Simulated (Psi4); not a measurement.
# C2H3O+ (SMILES CC#[O+]) at 6 levels

Wanted: a comparison of 6 runs (HF/cc-pVTZ, TPSSh/STO-3G, BP86/6-31G, B3LYP/6-31G*, MP2/def2-SVPD, MP4/cc-pVDZ-DK) of C2H3O+. 

The results are computed with Psi4 1.11.

2 further runs of the same task are left out: 2 set aside as unsound or not needed.

### 1 The structure to begin with

C2H3O+ has 6 atoms, charge +1, and is taken as a singlet. SMILES: `CC#[O+]`. The shape is that of a PBE0-D4/def2-TZVP optimisation.

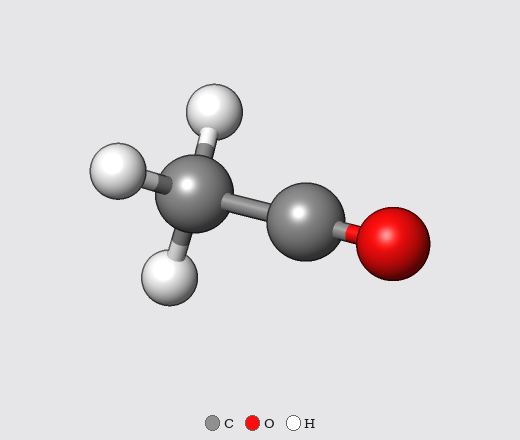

The structure, seen from a chosen angle (carbon grey, oxygen red, hydrogen white).

### 2 The charge distribution at HF/cc-pVTZ (density fitting) (run 1)

Input file c2h3o.inp:

```
memory 1600 mb

molecule {
  1 1
  C     -0.321600     0.308400    -0.192600
  C      0.617700    -0.592600     0.370000
  O      1.353900    -1.298000     0.810700
  H     -0.073700     0.447100    -1.253200
  H     -1.324100    -0.126000    -0.083500
  H     -0.252100     1.261200     0.348500
  no_reorient
  no_com
}

set globals {
  reference rhf
  scf_type  df
}

e_tot, wfn = energy("scf/cc-pVTZ", return_wfn=True)
oeprop(wfn, "QUADRUPOLE", "NO_OCCUPATIONS", "MAYER_INDICES", "MBIS_CHARGES", "WIBERG_LOWDIN_INDICES")
print_variables()
```

Started as:

```console
$ psi4 c2h3o.inp c2h3o.out -n 1
```

c2h3o.out:

```text
[...]
  Running in c1 symmetry.
[...]
  Nuclear repulsion =   64.708135160100070
[...]
  Multiplicity = 1
[...]
  Nalpha       = 11
  Nbeta        = 11
[...]
    Number of basis functions: 132
[...]
   @DF-RHF iter   1:  -152.02724737556551   -3.29859e-01   3.12783e-03 DIIS/ADIIS
[...]
   @DF-RHF iter   8:  -152.11789236561867   -3.62775e-08   3.93484e-07 DIIS
[...]
    Orbital Energies [Eh]
    ---------------------
    Doubly Occupied:
       1A    -20.966899     2A    -11.707593     3A    -11.541070
       4A     -1.821964     5A     -1.350409     6A     -1.067725
       7A     -0.960399     8A     -0.954353     9A     -0.954348
      10A     -0.844521    11A     -0.844503
[...]
  @DF-RHF Final Energy:  -152.11789236561867
   => Energetics <=
    Nuclear Repulsion Energy =             64.7081351601000705
    One-Electron Energy =                -327.6244901080445970
    Two-Electron Energy =                 110.7984625823258256
    Total Energy =                       -152.1178923656186726
[...]
 Multipole Moments:
 ------------------------------------------------------------------------------------
     Multipole            Electronic (a.u.)      Nuclear  (a.u.)        Total (a.u.)
 ------------------------------------------------------------------------------------
 L = 1.  Multiply by 2.5417464519 to convert [e a0] to [Debye]
 Dipole X            :        -20.5932892           20.7074299            0.1141407
 Dipole Y            :         19.7453260          -19.8551634           -0.1098375
 Dipole Z            :        -12.3315601           12.4000049            0.0684448
 Magnitude           :                                                    0.1725603
 L = 2.  Multiply by 1.3450342976 to convert [e a0^2] to [Debye ang]
 Quadrupole XX       :        -78.9920953           69.2660436           -9.7260517
 Quadrupole XY       :         60.2616361          -60.8307451           -0.5691091
[...]
```

It took 3.6 s on 1 thread of AMD EPYC 9R45 (Zen 5), shared host; peak memory 0.24 GiB.

Atomic charges (e):

```tsv
atom	MBIS
C1	-0.660
C2	+1.029
O3	-0.245
H4	+0.292
H5	+0.292
H6	+0.292
```

### 3 Energy and gradient at TPSSh/STO-3G (run 2)

Input file input.json:

```json
{
 "schema_name": "qcschema_input",
 "schema_version": 1,
 "molecule": {
  "schema_name": "qcschema_molecule",
  "schema_version": 2,
  "symbols": ["C", "C", "O", "H", "H", "H"],
  "geometry": [-0.60773592, 0.58279154, -0.36396125, 1.16728383, -1.1198517, 0.69919867, 2.5585002, -2.45286451, 1.53200097, -0.13927282, 0.84489655, -2.36820478, -2.50218636, -0.23810549, -0.15779213, -0.47639996, 2.38332259, 0.65856955],
  "molecular_charge": 1,
  "molecular_multiplicity": 1,
  "fix_symmetry": "c1",
  "fix_com": true,
  "fix_orientation": true
 },
 "driver": "gradient",
 "model": {
  "method": "tpssh",
  "basis": "STO-3G"
 },
 "keywords": {
  "puream": true,
  "e_convergence": 1e-09,
  "d_convergence": 1e-08,
  "scf_type": "pk",
  "dft_radial_points": 99,
  "dft_spherical_points": 590,
  "scf_properties": ["QUADRUPOLE", "DIPOLE", "MAYER_INDICES"]
 }
}
```

Started as:

```console
$ psi4 --qcschema input.json -n 1 --memory 1600MB
```

stdout:

```text
[...]
  Running in c1 symmetry.
[...]
  Nuclear repulsion =   64.708135197237624
[...]
  Multiplicity = 1
[...]
  Nalpha       = 11
  Nbeta        = 11
[...]
    Number of basis functions: 18
[...]
   @RKS iter   1:  -150.94516784176366   -7.58914e-01   1.46752e-02 DIIS/ADIIS
[...]
   @RKS iter   9:  -150.99428440556898   -5.68434e-14   2.69610e-09 DIIS
[...]
    Orbital Energies [Eh]
    ---------------------
    Doubly Occupied:
       1A    -19.435816     2A    -10.502217     3A    -10.327700
       4A     -1.490385     5A     -1.062402     6A     -0.805230
       7A     -0.773505     8A     -0.773500     9A     -0.738736
      10A     -0.669559    11A     -0.669543
[...]
  @RKS Final Energy:  -150.99428440556898
   => Energetics <=
    Nuclear Repulsion Energy =             64.7081351972376240
    One-Electron Energy =                -324.4588829116568149
    Two-Electron Energy =                 126.8770570581106796
    DFT Exchange-Correlation Energy =     -18.1205937492605180
    Empirical Dispersion Energy =           0.0000000000000000
    VV10 Nonlocal Energy =                  0.0000000000000000
    Total Energy =                       -150.9942844055690045
[...]
 Multipole Moments:
 ------------------------------------------------------------------------------------
     Multipole            Electronic (a.u.)      Nuclear  (a.u.)        Total (a.u.)
 ------------------------------------------------------------------------------------
 L = 1.  Multiply by 2.5417464519 to convert [e a0] to [Debye]
 Dipole X            :        -20.2865471           20.7074299            0.4208828
 Dipole Y            :         19.4513740          -19.8551634           -0.4037894
 Dipole Z            :        -12.1479353           12.4000049            0.2520697
 Magnitude           :                                                    0.6353954
 L = 2.  Multiply by 1.3450342976 to convert [e a0^2] to [Debye ang]
 Quadrupole XX       :        -78.4420234           69.2660435           -9.1759799
 Quadrupole XY       :         59.7973123          -60.8307451           -1.0334328
[...]
  -Total Gradient:
     Atom            X                  Y                   Z
    ------   -----------------  -----------------  -----------------
       1        0.021101144009    -0.020135429449     0.012634970593
       2        0.117415398032    -0.112543510547     0.070300451204
       3       -0.152733811545     0.146384257961    -0.091441730439
       4       -0.002073614309    -0.003399718295     0.016064525539
       5        0.015807836920     0.004788340886    -0.000675499506
       6        0.000479805318    -0.015090623315    -0.006884833475
[...]
```

The result, in JSON:

```text
{
 "driver": "gradient",
 "model": {
  "method": "tpssh",
  "basis": "STO-3G"
 },
 "success": true,
 "return_result": [0.02110114400881341, -0.020135429448885737, 0.01263497059288541, 0.11741539803212722, -0.11254351054675524, 0.07030045120395154, -0.15273381154465027, 0.14638425796061355, -0.09144173043860854, -0.0020736143090938144, -0.00339971829473721, 0.016064525539309732, 0.01580783692026244, 0.0047883408860680265, -0.0006754995064030683, 0.00047980531844855727, -0.015090623314563345, -0.006884833474849708],
 "properties": {
  "calcinfo_nbasis": 18,
  "calcinfo_nmo": 18,
  "calcinfo_nalpha": 11,
  "calcinfo_nbeta": 11,
  "calcinfo_natom": 6,
  "nuclear_repulsion_energy": 64.70813519723762,
  "return_energy": -150.99428440556898,
  "return_gradient": [0.02110114400881341, -0.020135429448885737, 0.01263497059288541, 0.11741539803212722, -0.11254351054675524, 0.07030045120395154, -0.15273381154465027, 0.14638425796061355, -0.09144173043860854, -0.0020736143090938144, -0.00339971829473721, 0.016064525539309732, 0.01580783692026244, 0.0047883408860680265, -0.0006754995064030683, 0.00047980531844855727, -0.015090623314563345, -0.006884833474849708],
  "scf_one_electron_energy": -324.4588829116568,
  "scf_two_electron_energy": 126.87705705811068,
  "scf_xc_energy": -18.120593749260518,
  "scf_dipole_moment": [0.4208828076766302, -0.40378936049683034, 0.25206965712022544],
  "scf_total_energy": -150.99428440556898,
  "scf_total_gradient": [0.02110114400881341, -0.020135429448885737, 0.01263497059288541, 0.11741539803212722, -0.11254351054675524, 0.07030045120395154, -0.15273381154465027, 0.14638425796061355, -0.09144173043860854, -0.0020736143090938144, -0.00339971829473721, 0.016064525539309732, 0.01580783692026244, 0.0047883408860680265, -0.0006754995064030683, 0.00047980531844855727, -0.015090623314563345, -0.006884833474849708],
  "scf_iterations": 9
 }
}
```

Run time: 7.8 s. Hardware: 1 thread of AMD EPYC 9R45 (Zen 5), shared host; peak memory 0.64 GiB.

Runs 3 to 4 aren't shown in full; the table further down has their settings and results.

### 4 A single-point energy at MP2/def2-SVPD (run 5)

Input file c2h3o.xyz:

```xyz
6
C2H3O
C     -0.321600     0.308400    -0.192600
C      0.617700    -0.592600     0.370000
O      1.353900    -1.298000     0.810700
H     -0.073700     0.447100    -1.253200
H     -1.324100    -0.126000    -0.083500
H     -0.252100     1.261200     0.348500
```

Input file run_ase.py:

```python
import numpy as np
from ase.calculators.psi4 import Psi4
from ase.io import read

a = read('c2h3o.xyz')
calc = Psi4(atoms=a, method='mp2', basis='def2-SVPD', memory='1600MB', num_threads=1, charge=1, multiplicity=1, label='psi4-calc')
calc.psi4.set_options({'puream': True, 'e_convergence': 1e-09, 'd_convergence': 1e-08, 'scf_type': 'pk', 'num_frozen_docc': 3, 'mp2_type': 'conv'})
a.calc = calc

print(f'energy: {a.get_potential_energy():.6f} eV')
```

Started as:

```console
$ python run_ase.py
```

psi4-calc.dat:

```text
[...]
  Running in c1 symmetry.
[...]
  Nuclear repulsion =   64.708135160100070
[...]
  Multiplicity = 1
[...]
  Nalpha       = 11
  Nbeta        = 11
[...]
    Number of basis functions: 87
[...]
   @RHF iter   1:  -151.85179840835568   -2.50378e-01   4.84780e-03 DIIS/ADIIS
[...]
   @RHF iter  11:  -151.94733049207181   -1.44951e-12   2.46493e-09 DIIS
[...]
    Orbital Energies [Eh]
    ---------------------
    Doubly Occupied:
       1A    -20.972743     2A    -11.720605     3A    -11.548482
       4A     -1.811584     5A     -1.343704     6A     -1.063948
       7A     -0.962313     8A     -0.959686     9A     -0.959681
      10A     -0.846816    11A     -0.846797
[...]
  @RHF Final Energy:  -151.94733049207181
   => Energetics <=
    Nuclear Repulsion Energy =             64.7081351601000705
    One-Electron Energy =                -327.2382122991368760
    Two-Electron Energy =                 110.5827466469649778
    Total Energy =                       -151.9473304920718135
[...]
 Multipole Moments:
 ------------------------------------------------------------------------------------
     Multipole            Electronic (a.u.)      Nuclear  (a.u.)        Total (a.u.)
 ------------------------------------------------------------------------------------
 L = 1.  Multiply by 2.5417464519 to convert [e a0] to [Debye]
 Dipole X            :          2.1692859           -3.0822134           -0.9129275
 Dipole Y            :         -2.0807120            2.9556645            0.8749525
 Dipole Z            :          1.2993108           -1.8458973           -0.5465865
 Magnitude           :                                                    1.3775832
[...]
	SCS-MP2 Total Energy (a.u.)        :  -152.38780344958658
	SOS-MP2 Total Energy (a.u.)        :  -152.35010536573375
	SCSN-MP2 Total Energy (a.u.)       :  -152.14637637481482
[...]
	SOS-PI-MP2 Total Energy (a.u.)     :  -152.41723451134408
[...]
	MP2 Total Energy (a.u.)            :  -152.39607047168198
[...]
```

On the terminal:

```text
energy: -4146.908302 eV
```

It took 2.6 s on 1 thread of AMD EPYC 9R45 (Zen 5), shared host; peak memory 0.43 GiB.

### 5 A single-point energy at MP4/cc-pVDZ-DK (run 6)

Input file run.py:

```python
import psi4

psi4.set_memory('1600 MB')
psi4.set_num_threads(1)
psi4.core.set_output_file('run.log', False)

geom = psi4.geometry("""
1 1
C     -0.321600     0.308400    -0.192600
C      0.617700    -0.592600     0.370000
O      1.353900    -1.298000     0.810700
H     -0.073700     0.447100    -1.253200
H     -1.324100    -0.126000    -0.083500
H     -0.252100     1.261200     0.348500
""")

psi4.set_options({
    'scf_type': 'pk',
    'freeze_core': True,
    'basis_guess': 'STO-3G',
})

result = psi4.energy("mp4/cc-pVDZ-DK", molecule=geom)
print(f'mp4/cc-pVDZ-DK energy: {result:.10f} Eh')
```

Started as:

```console
$ python run.py
```

run.log:

```text
[...]
  Running in c1 symmetry.
[...]
  Nuclear repulsion =   64.708135160100070
[...]
  Multiplicity = 1
[...]
  Nalpha       = 11
  Nbeta        = 11
[...]
    Number of basis functions: 18
[...]
   @RHF iter   1:  -150.03139856018103   -1.51096e+00   2.32079e-02 ADIIS/DIIS
[...]
   @RHF iter  10:  -152.06846248517240   -1.19371e-12   4.13841e-09 DIIS
[...]
    Orbital Energies [Eh]
    ---------------------
    Doubly Occupied:
       1A    -20.970599     2A    -11.717368     3A    -11.546334
       4A     -1.830008     5A     -1.352713     6A     -1.070679
       7A     -0.960550     8A     -0.955163     9A     -0.955158
      10A     -0.844325    11A     -0.844306
[...]
  @RHF Final Energy:  -152.06846248517240
   => Energetics <=
    Nuclear Repulsion Energy =             64.7081351601000705
    One-Electron Energy =                -327.4587890877537575
    Two-Electron Energy =                 110.6821914424812832
    Total Energy =                       -152.0684624851724038
[...]
 Multipole Moments:
 ------------------------------------------------------------------------------------
     Multipole            Electronic (a.u.)      Nuclear  (a.u.)        Total (a.u.)
 ------------------------------------------------------------------------------------
 L = 1.  Multiply by 2.5417464519 to convert [e a0] to [Debye]
 Dipole X            :          2.1736188           -3.0822134           -0.9085946
 Dipole Y            :         -2.0848586            2.9556645            0.8708059
 Dipole Z            :          1.3019009           -1.8458973           -0.5439964
 Magnitude           :                                                    1.3710504
[...]
      * MP2 total energy:                   -152.503352096649
[...]
      * MP3 total energy:                   -152.511249273367
[...]
```

On the terminal:

```text
mp4/cc-pVDZ-DK energy: -152.5416491573 Eh
```

It took 2.9 s on 1 thread of AMD EPYC 9R45 (Zen 5), shared host; peak memory 0.27 GiB.

### 6 Overview of the runs

```tsv
run	level	task	integrals	energy (Eh)	HOMO energy (eV)	LUMO energy (eV)	HOMO–LUMO gap (eV)	wall time
1	HF/cc-pVTZ (density fitting)	properties	df	-152.117892	-22.98	-3.65	19.33	3.6 s
2	TPSSh/STO-3G	gradient	pk	-150.994284	-18.22	-8.30	9.92	7.8 s
3	BP86/6-31G	energy	pk	-152.867072	-17.77	-9.69	8.08	3.6 s
4	B3LYP/6-31G* (Cartesian functions)	energy	pk	-152.922846	-18.92	-8.51	10.40	4.5 s
5	MP2/def2-SVPD	energy	pk	-152.396070	-23.04	-3.81	19.24	2.6 s
6	MP4/cc-pVDZ-DK	energy	pk	-152.541649	-22.97	-3.59	19.38	2.9 s
```

### 7 Outcome

```
                                          quantity          value
                               run 6: total energy  -152.54165 Eh
        run 6: HOMO energy (Hartree–Fock orbitals)      -22.97 eV
        run 6: LUMO energy (Hartree–Fock orbitals)       -3.59 eV
      run 6: HOMO–LUMO gap (Hartree–Fock orbitals)       19.38 eV
run 6: correlation energy (3 core orbitals frozen)     -473.2 mEh
```

What this shows: Over runs 1, 2, 3, 4 the HOMO–LUMO gap runs from 8.08 eV (BP86/6-31G) to 19.33 eV (HF/cc-pVTZ). The two ends differ in method and basis. Totals of different functionals can't be ranked against each other. In run 2 the basis is minimal, so the values are rough. In run 6 relativity is left out where basis or elements ask for it. All runs together took 25 s, the longest 7.8 s.
